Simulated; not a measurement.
BFGeH3N (SMILES F[B]1[NH][GeH2]1)

Input

```
crystal:
  periodic: [false, false, false]
  atoms:
    - {symbol: F, position_ang: [-0.998737, -2.247667, 0.212643]}
    - {symbol: B, position_ang: [-0.441542, -1.058965, 0.113002]}
    - {symbol: N, position_ang: [0.618220, -0.372259, 0.617891]}
    - {symbol: Ge, position_ang: [-0.292250, 0.808386, -0.596741]}
    - {symbol: H, position_ang: [1.389126, -0.488768, 1.256784]}
    - {symbol: H, position_ang: [-0.826047, 2.061906, 0.119272]}
    - {symbol: H, position_ang: [0.612531, 1.229267, -1.768551]}
basis:
  gaussian: {orbitals: def2-TZVPP}
hamiltonian: {xc: pbe0, dispersion: d4}
output: {orbitals: {seedname: orbitals}}
```

Launched as:

```sh
dft run in.yaml --threads 2 --pin off --events-out ev --progress --plain --max-ram 4352MiB
```

Geometry: PBE0-D4/def2-TZVP.

Level of theory: RKS PBE0-D4/def2-TZVPP.

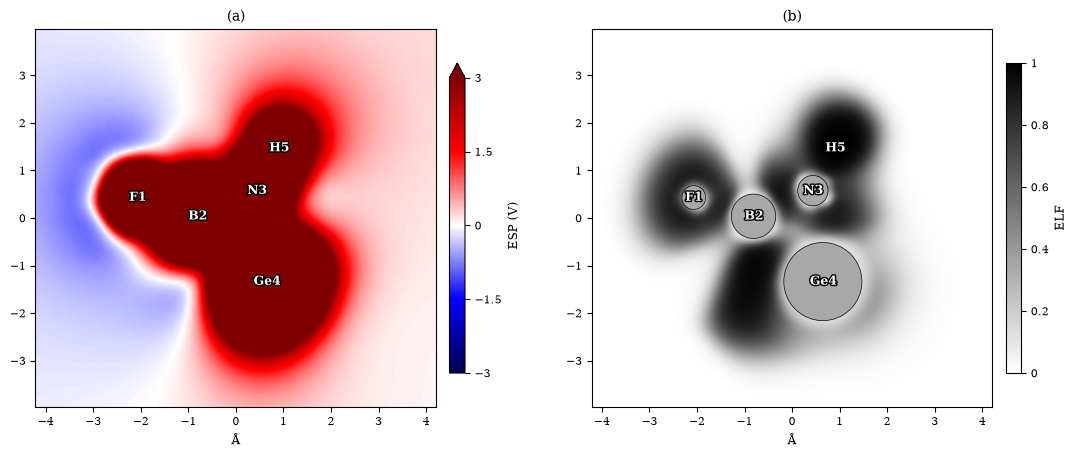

Figure 1. (a) electrostatic potential; (b) ELF on the plane of atoms F1, B2 and Ge4. Grey discs cover the atomic cores in the ELF map.

Read the bonding off the picture.

Answer.
- Atoms in the plane: F, B, N, Ge and H.
- B–F (1.32 Å): the ELF peaks at about 0.85 between the atoms; a polar covalent bond.
- B–N (1.36 Å): the ELF peaks at about 0.90 between the atoms (a short, strongly polar bond).
- Ge–N (1.92 Å): the ELF peaks at about 0.80 in the valence shell of N, 0.6 Å from its nucleus, and is about 0.35 at the midpoint.
- Ge–B (2.00 Å): the ELF peaks at about 0.60 in the valence shell of B, 0.8 Å from its nucleus, and is about 0.50 at the midpoint.
- N–H (1.01 Å): the ELF climbs to about 1 towards the hydrogen, as it does in any bond to H: a covalent bond by its length.
- The ELF also peaks beside F1, away from the bonds: lone-pair regions.
- In this plane, outside the dense part of the molecule, the potential is most negative (−0.8 V) near F1.

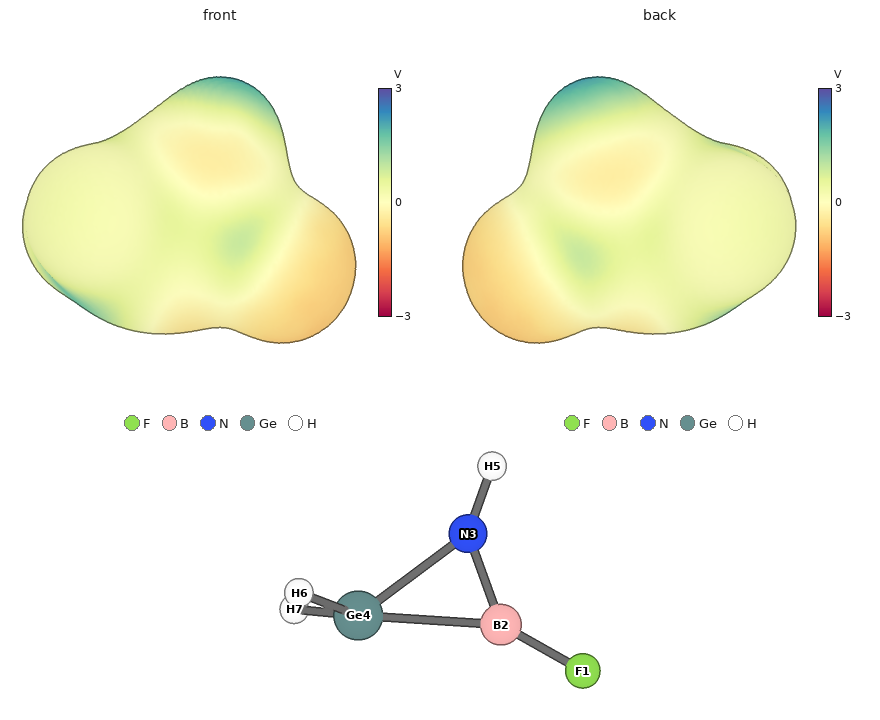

Figure 2. The electrostatic potential painted on the density surface at 0.002 e/bohr³, seen from the front and from behind; the colour scale runs from red (negative) to blue (positive). The bare structure is drawn below in the same view.

Where is the surface potential most negative and most positive?

Answer. The most negative region (about −0.8 V) lies over F1, the most positive (about +2.0 V) over H5.

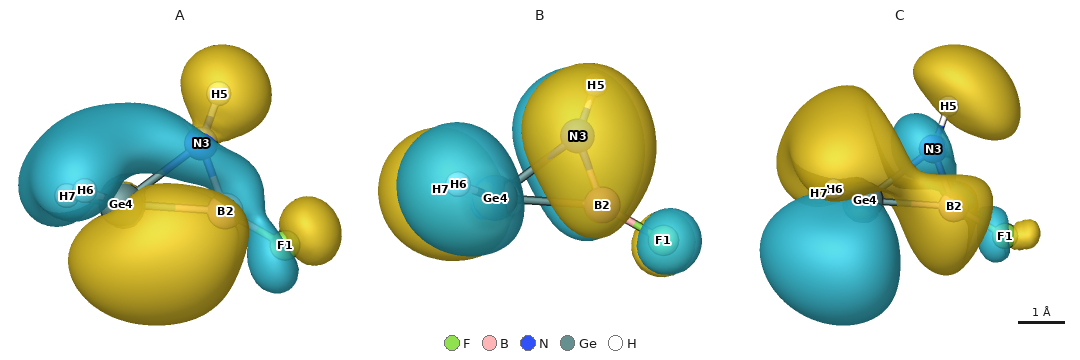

Figure 3. Three frontier orbitals at ±0.06 Å⁻³ᐟ² (yellow and cyan are the two phases), in no order.

Order the three orbitals by energy and name them.

Answer. B is the HOMO−1 (−8.31 eV). Its weight (Hirshfeld) is mainly on N3 (about 45 %), Ge4 (about 15 %), B2 (about 10 %), H6 (about 10 %) and H7 (about 10 %). A is the HOMO (−7.36 eV). Its weight (Hirshfeld) is mainly on Ge4 (about 45 %), B2 (about 25 %), N3 (about 10 %) and F1 (about 5 %). C is the LUMO (−0.65 eV). It lies mainly on Ge4 (about 55 %), B2 (about 15 %), N3 (about 10 %), H5 (about 5 %), H7 (about 5 %) and H6 (about 5 %).

What is the HOMO–LUMO gap?

Answer. 6.71 eV between the orbital energies.

Timing: the PBE0-D4/def2-TZVPP single point behind this (7 atoms in its input) took 3.1 s on 2 threads of Arm Neoverse V1. The host was shared, and the program was a development build.
